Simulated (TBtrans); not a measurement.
# Eigenchannels: Mo chain with two Cu atoms in line

The transmission of a Mo chain with two Cu atoms in line is taken apart here into eigenchannels, independent ways through the junction (LDA in SIESTA and TBtrans, SZP basis). They are numbered by size at each energy, so that one number can stand for different waves at different energies. The atoms stand where they were built, without relaxation. Both spins are treated alike.

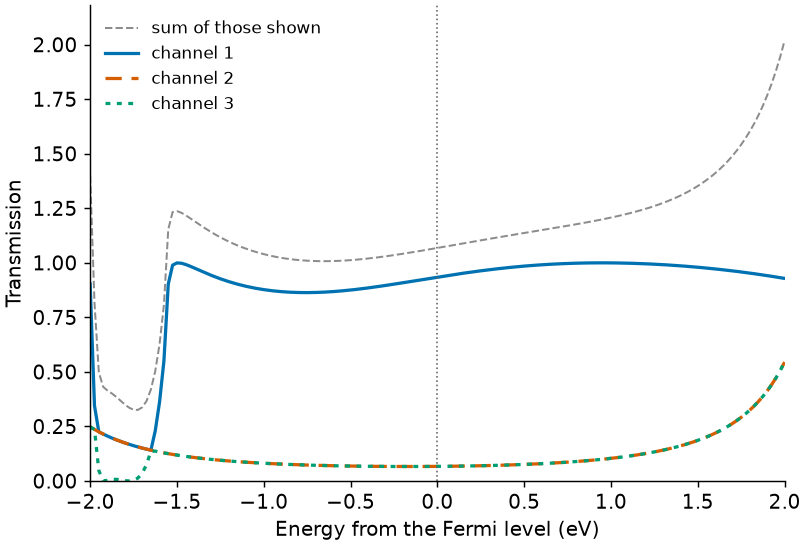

At the Fermi level channel 1, channel 2 and channel 3 pass 0.93, 0.07 and 0.07 of an electron wave for each spin; at low temperature one of them carries about 85 % of the current. The leads are straight, evenly spaced chains, which a free chain of such atoms needn't be.

Unless a measurement is named, the values are calculated.

Measured cost: 2.1 s on 2 MPI ranks of Arm Neoverse V1, shared host (TBtrans, transmission, LDA, CuMo6, 14 atoms, k-mesh 1×1×2, basis SZP, transverse mesh 1×1). The earlier runs whose files it reads are not counted.
